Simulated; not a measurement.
# Layer-resolved density of states of two layers of Ga₂S₂

The density of states of two layers of Ga₂S₂, projected onto the atoms of each layer (PBE-D4, 18 × 18 k-points in the plane). Symbols along the top name the layers, the dashed line is the valence edge. The brightest or darkest 1 % of values share one colour.

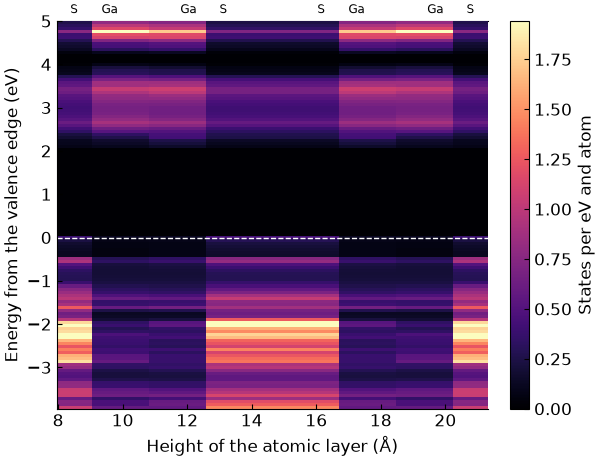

On this mesh of k-points the gap is 2.06 eV, and no layer has states in it. In the top 1 eV of the valence band the S layers at 8.5, 13.1, 16.2 and 20.8 Å have the most states per atom (0.35 per eV), in the lowest 1 eV of the conduction band the Ga layers at 9.6, 12.0, 17.2 and 19.7 Å (0.50). The sheet is a model: the run doesn't tell whether it can be made.

Unless a measurement is named, the values are calculated.

Measured cost: 21 s on 4 threads of Arm Neoverse V2, shared host (SCF and DOS, PBE-D4, GaS, 8 atoms, k-mesh 18×18×1, cutoff 420 eV).
